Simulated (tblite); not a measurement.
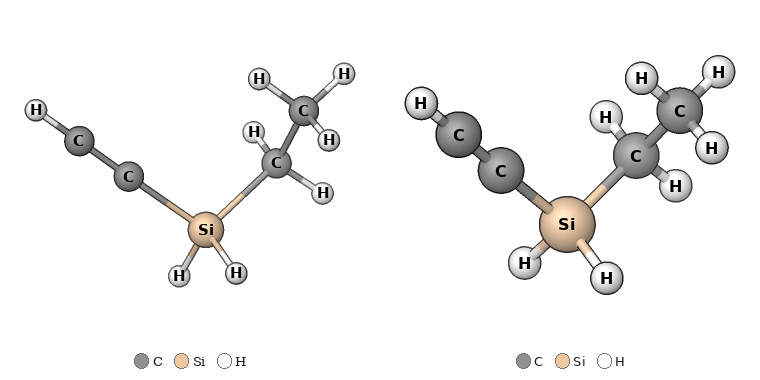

The same structure drawn twice, from different directions.

The geometry was computed by an optimisation with GFN2-xTB. A GFN2-xTB frequency run at this geometry shows a minimum.

Question: Give the formula.

Answer: C₄H₈Si, 13 atoms: 4 carbon, 8 hydrogen and 1 silicon.

Question: Write the SMILES.

Answer: C#C[SiH2]CC

Question: Does it have rings?

Answer: It has no ring.

Question: Count the bonded pairs by element.

Answer: 6 C–H, 2 C–C, 2 C–Si, 2 Si–H.

Time and hardware: the GFN2-xTB harmonic vibrations run behind this (13 atoms in its input) took 0.23 s (wall time) on one thread of Arm Neoverse V2, with a peak memory of 0.18 GiB. The host was shared with other jobs, which can slow a run.
